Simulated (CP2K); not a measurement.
# C3H3NS (thiazole): HF/6-31G(d) (spherical functions)

Aim: the vertical singlet–triplet gap of C3H3NS (thiazole) at HF/6-31G* (spherical functions), from 2 runs. 

The calculation is run with CP2K 2026.2.

2 further runs of the same task are left out: 1 that didn't finish, 1 set aside as unsound or not needed.

## Step 1: The system as given

C3H3NS: 8 atoms, total charge 0, spin state singlet. As SMILES, `c1cscn1`. The coordinates come from a PBE0-D4/def2-TZVP relaxation.

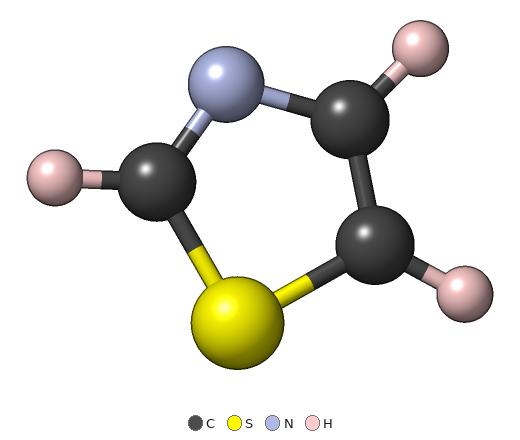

The structure, seen from a chosen angle (carbon dark grey, sulfur yellow, nitrogen light blue, hydrogen pink).

## Step 2: The energy at HF/6-31G(d) (spherical functions)

The input, molecule.xyz:

```xyz
8

C     -0.315900     0.794600     0.466600
C      0.996500     0.480400     0.288700
S      1.117900    -0.982000    -0.578300
C     -0.594400    -1.067400    -0.640100
N     -1.212700    -0.085900    -0.061700
H     -0.675700     1.673200     0.985500
H      1.870300     1.021500     0.615600
H     -1.093800    -1.891400    -1.132100
```

The input, mol.inp:

```
&FORCE_EVAL
    METHOD QS
    &DFT
        BASIS_SET_FILE_NAME ./6_31gs.basis
        POTENTIAL_FILE_NAME POTENTIAL
        CHARGE 0
        MULTIPLICITY 1
        &QS
            METHOD GAPW
            EPS_DEFAULT 1.0E-10
        &END
        &MGRID
            CUTOFF 280
            REL_CUTOFF 50
            NGRIDS 4
        &END
        &POISSON
            PERIODIC NONE
            POISSON_SOLVER MULTIPOLE
        &END
        &SCF
            SCF_GUESS ATOMIC
            EPS_SCF 1.0E-07
            MAX_SCF 150
            ADDED_MOS 3
            &DIAGONALIZATION
                ALGORITHM STANDARD
            &END
            &MIXING
                METHOD DIRECT_P_MIXING
                ALPHA 0.4
            &END
        &END
        &XC
            &XC_FUNCTIONAL NONE
            &END
            &HF
                FRACTION 1
                &SCREENING
                    EPS_SCHWARZ 1.0E-10
                    SCREEN_ON_INITIAL_P F
                &END
                &INTERACTION_POTENTIAL
                    POTENTIAL_TYPE COULOMB
                &END
                &MEMORY
                    MAX_MEMORY 1050
                &END
            &END
        &END
        &PRINT
            &MOMENTS
                PERIODIC F
                REFERENCE COM
                MAX_MOMENT 1
            &END
            &MO ON
                ENERGIES T
                OCCUPATION_NUMBERS T
                NDIGITS 6
                &EACH
                    QS_SCF 0
                &END
                ADD_LAST NUMERIC
            &END
            &LOWDIN ON
            &END
            &HIRSHFELD OFF
            &END
            &MO_MOLDEN ON
                NDIGITS 8
            &END
        &END
    &END
    &SUBSYS
        &CELL
            ABC [angstrom] 10.1 10.6 9.1
            PERIODIC NONE
        &END
        &TOPOLOGY
            COORD_FILE_NAME molecule.xyz
            COORD_FILE_FORMAT XYZ
            &CENTER_COORDINATES
            &END
        &END
        &KIND C
            BASIS_SET 6-31Gs
            POTENTIAL ALL
            LEBEDEV_GRID 194
            RADIAL_GRID 100
        &END
        &KIND S
            BASIS_SET 6-31Gs
            POTENTIAL ALL
            LEBEDEV_GRID 194
            RADIAL_GRID 100
        &END
        &KIND N
            BASIS_SET 6-31Gs
            POTENTIAL ALL
            LEBEDEV_GRID 194
            RADIAL_GRID 100
        &END
        &KIND H
            BASIS_SET 6-31Gs
            POTENTIAL ALL
            LEBEDEV_GRID 194
            RADIAL_GRID 100
        &END
    &END
&END
&GLOBAL
    PROJECT_NAME mol
    RUN_TYPE ENERGY
    PRINT_LEVEL MEDIUM
&END
```

On the command line:

```bash
$ OMP_NUM_THREADS=1 cp2k.psmp -i mol.inp -o mol.out
```

The program printed, cut to the lines that bear on the results:

```text
CP2K| version string:                                       CP2K version 2026.2
[...]
 GLOBAL| Method name                                                        CP2K
[...]
 GLOBAL| Run type                                                         ENERGY
[...]
 DFT| Spin restricted Kohn-Sham (RKS) calculation                            RKS
 DFT| Multiplicity                                                             1
[...]
 DFT| Charge                                                                   0
[...]
 QS| Method:                                                                GAPW
[...]
 QS| Density cutoff [a.u.]:                                                140.0
[...]
 QS| Relative density cutoff [a.u.]:                                        25.0
[...]
                             - Atoms:                                          8
[...]
                             - Spherical basis functions:                     80
[...]
 Number of electrons:                                                         44
[...]
     1 P_Mix/Diag. 0.40E+00    4.2     0.48082886      -569.3430552141 -5.69E+02
[...]
    22 DIIS/Diag.  0.15E-06    0.3     0.00000006      -567.2845071707  6.82E-13
  *** SCF run converged in    22 steps ***
[...]
  Overlap energy of the core charge distribution:               0.00000743802348
  Self energy of the core charge distribution:               -311.31273060578644
  Core Hamiltonian energy:                                   -256.42189573319098
  Hartree energy:                                              90.53984008722486
  Exchange-correlation energy:                                  0.00000000000000
  Hartree-Fock Exchange energy:                               -48.30314599276115
[...]
                     Mulliken Population Analysis
 #  Atom  Element  Kind  Atomic population                           Net charge
       1     C        1          5.954708                              0.045292
       2     C        1          6.465024                             -0.465024
       3     S        2         15.696515                              0.303485
       4     C        1          6.143716                             -0.143716
       5     N        3          7.443936                             -0.443936
       6     H        4          0.782075                              0.217925
       7     H        4          0.753744                              0.246256
       8     H        4          0.760281                              0.239719
 # Total charge                             44.000000                  0.000000
[...]
  Dipole moment [Debye]
    X=  0.1545303E+01 Y= -0.3570310E-01 Z= -0.1301779E-01  Total=      1.5457698
 ENERGY| Total FORCE_EVAL ( QS ) energy [hartree]           -567.284507170655388
[...]
```

Run time: 12 s. Hardware: 1 thread of Arm Neoverse V1, shared host; peak memory 0.52 GiB.

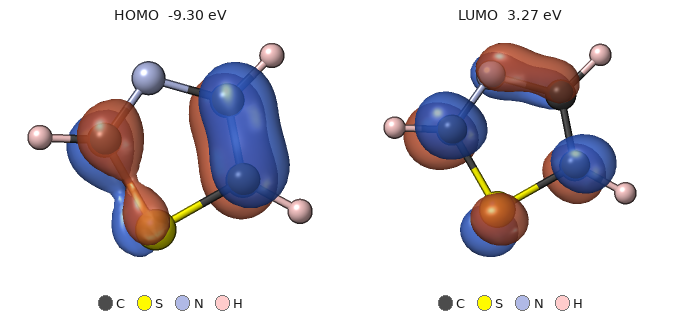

Frontier orbitals of this run, surfaces at ±0.2 Å^-3/2.

## Step 3: The triplet, same level

The input, job.inp:

```
&FORCE_EVAL
  METHOD QUICKSTEP
  &DFT
    BASIS_SET_FILE_NAME ./6_31gs.basis
    POTENTIAL_FILE_NAME POTENTIAL
    CHARGE 0
    MULTIPLICITY 3
    UKS T
    ! Quickstep
    &QS
      METHOD GAPW
      EPS_DEFAULT 1.0E-10
    &END
    ! plane-wave cutoff in Ry
    &MGRID
      CUTOFF 280
      REL_CUTOFF 50
      NGRIDS 4
    &END
    &POISSON
      PERIODIC NONE
      POISSON_SOLVER MULTIPOLE
    &END
    ! SCF settings
    &SCF
      SCF_GUESS ATOMIC
      EPS_SCF 1.0E-06
      MAX_SCF 40
      &OT ON
        MINIMIZER CG
        PRECONDITIONER FULL_SINGLE_INVERSE
        LINESEARCH 3PNT
      &END
      &OUTER_SCF
        EPS_SCF 1.0E-06
        MAX_SCF 10
      &END
    &END
    ! functional
    &XC
      &XC_FUNCTIONAL NONE
      &END
      &HF
        FRACTION 1
        &SCREENING
          EPS_SCHWARZ 1.0E-10
          SCREEN_ON_INITIAL_P F
        &END
        &INTERACTION_POTENTIAL
          POTENTIAL_TYPE COULOMB
        &END
        &MEMORY
          MAX_MEMORY 1050
        &END
      &END
    &END
    &PRINT
      &MOMENTS
        PERIODIC F
        REFERENCE COM
        MAX_MOMENT 1
      &END
      &MO_CUBES
        NLUMO 3
        NHOMO -1
        WRITE_CUBE F
      &END
      &LOWDIN ON
      &END
      &HIRSHFELD OFF
      &END
    &END
  &END
  &SUBSYS
    &CELL
      ABC [angstrom] 10.1 10.6 9.1
      PERIODIC NONE
    &END
    &COORD
      C      4.405300     6.203700     5.089900
      C      5.717700     5.889500     4.912000
      S      5.839100     4.427100     4.045000
      C      4.126800     4.341700     3.983200
      N      3.508500     5.323200     4.561600
      H      4.045500     7.082300     5.608800
      H      6.591500     6.430600     5.238900
      H      3.627400     3.517700     3.491200
    &END
    &KIND C
      BASIS_SET 6-31Gs
      POTENTIAL ALL
      LEBEDEV_GRID 194
      RADIAL_GRID 100
    &END
    &KIND S
      BASIS_SET 6-31Gs
      POTENTIAL ALL
      LEBEDEV_GRID 194
      RADIAL_GRID 100
    &END
    &KIND N
      BASIS_SET 6-31Gs
      POTENTIAL ALL
      LEBEDEV_GRID 194
      RADIAL_GRID 100
    &END
    &KIND H
      BASIS_SET 6-31Gs
      POTENTIAL ALL
      LEBEDEV_GRID 194
      RADIAL_GRID 100
    &END
  &END
&END
&GLOBAL
  PROJECT job
  RUN_TYPE ENERGY
  PRINT_LEVEL MEDIUM
&END
```

On the command line:

```bash
$ OMP_NUM_THREADS=1 cp2k.psmp job.inp > job.out
```

The program printed, cut to the lines that bear on the results:

```text
CP2K| version string:                                       CP2K version 2026.2
[...]
 GLOBAL| Method name                                                        CP2K
[...]
 GLOBAL| Run type                                                         ENERGY
[...]
 DFT| Spin unrestricted (spin-polarized) Kohn-Sham calculation               UKS
 DFT| Multiplicity                                                             3
[...]
 DFT| Charge                                                                   0
[...]
 QS| Method:                                                                GAPW
[...]
 QS| Density cutoff [a.u.]:                                                140.0
[...]
 QS| Relative density cutoff [a.u.]:                                        25.0
[...]
                             - Atoms:                                          8
[...]
                             - Spherical basis functions:                     80
[...]
 Number of electrons:                                                         23
[...]
     1 OT CG       0.64E-01    4.4     0.44911078      -536.9883674914 -5.37E+02
[...]
    27 OT CG       0.10E-01    0.5     0.00000098      -567.1734754816 -2.51E-11
  *** SCF run converged in    27 steps ***
[...]
  Overlap energy of the core charge distribution:               0.00000743802348
  Self energy of the core charge distribution:               -311.31273060578644
  Core Hamiltonian energy:                                   -255.96662113271969
  Hartree energy:                                              90.27045269360117
  Exchange-correlation energy:                                  0.00000000000000
  Hartree-Fock Exchange energy:                               -48.46533264659776
[...]
  Dipole moment [Debye]
    X=  0.9792012E+00 Y=  0.8287981E+00 Z=  0.5023288E+00  Total=      1.3777066
[...]
 HOMO - LUMO gap [eV] :   11.233336
 ENERGY| Total FORCE_EVAL ( QS ) energy [hartree]           -567.173475481609216
[...]
```

Wall time 6.6 min (1 thread of Arm Neoverse V1, shared host); peak memory 0.55 GiB.

## Step 4: Outcome

Level: HF/6-31G* (spherical functions).

| quantity | value |
| --- | --- |
| singlet: total energy | -567.28451 Eh |
| singlet: dipole moment | 1.55 D |
| singlet: HOMO energy | -9.30 eV |
| singlet: LUMO energy | 3.27 eV |
| singlet: HOMO–LUMO gap | 12.57 eV |
| triplet: total energy | -567.17348 Eh |
| triplet: dipole moment | 1.38 D |
| triplet: HOMO energy (highest over α and β) | -5.96 eV |
| triplet: LUMO energy (lowest over α and β) | 0.77 eV |
| triplet: ⟨S²⟩ | 2.212 |
| vertical energy of the triplet above the singlet | 3.021 eV |

**Reading.** At this shape the triplet lies 3.02 eV (292 kJ/mol) above the singlet. ⟨S²⟩ (triplet) is 2.21 where a pure triplet has 2.00: the reference is spin-contaminated.
